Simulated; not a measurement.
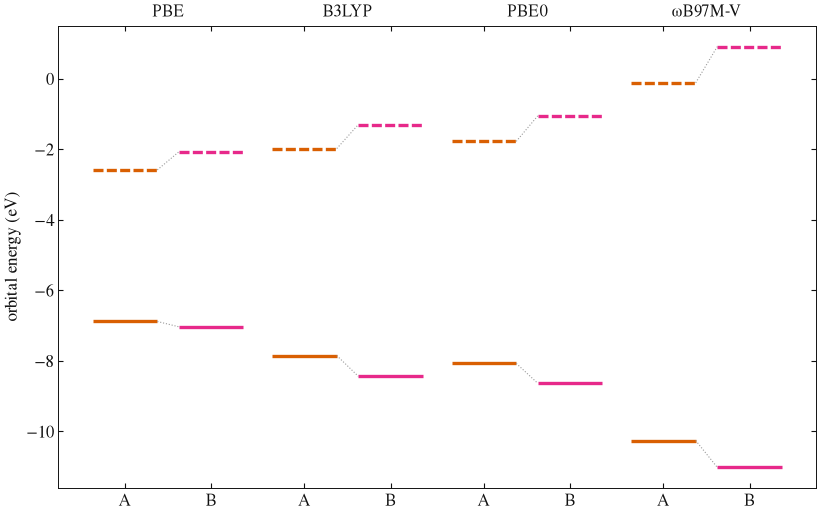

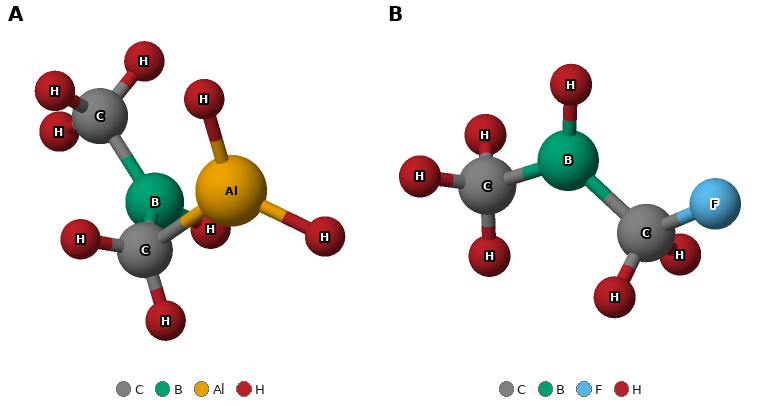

One change: A, C₂H₈AlB (SMILES CB[CH2][AlH2]), becomes B, C₂H₆BF (SMILES CBCF). AlH₂ on C is replaced by F. HOMO (solid) and LUMO (dashed) computed in def2-TZVPP at PBE0-D4/def2-TZVP geometries, both minima by their frequencies, gas phase. Empty levels above zero depend strongly on the basis.

Q: What does the change do to HOMO and LUMO?

A: PBE: the HOMO falls by 0.15 eV, the LUMO rises by 0.51 eV, and the separation goes from 4.30 to 4.96 eV. B3LYP: the HOMO falls by 0.59 eV, the LUMO rises by 0.68 eV, and the separation goes from 5.87 to 7.14 eV. PBE0: the HOMO falls by 0.57 eV, the LUMO rises by 0.72 eV, and the separation goes from 6.29 to 7.58 eV. ωB97M-V: the HOMO falls by 0.76 eV, the LUMO rises by 1.02 eV, and the separation goes from 10.14 to 11.92 eV.

Q: Do the functionals agree on the effect?

A: They agree on the direction for both levels; the HOMO shift lies between −0.76 and −0.15 eV and the LUMO shift between 0.51 and 1.02 eV, while the separations themselves differ by up to 7.0 eV between functionals.

Note: one conformer of each flexible molecule.
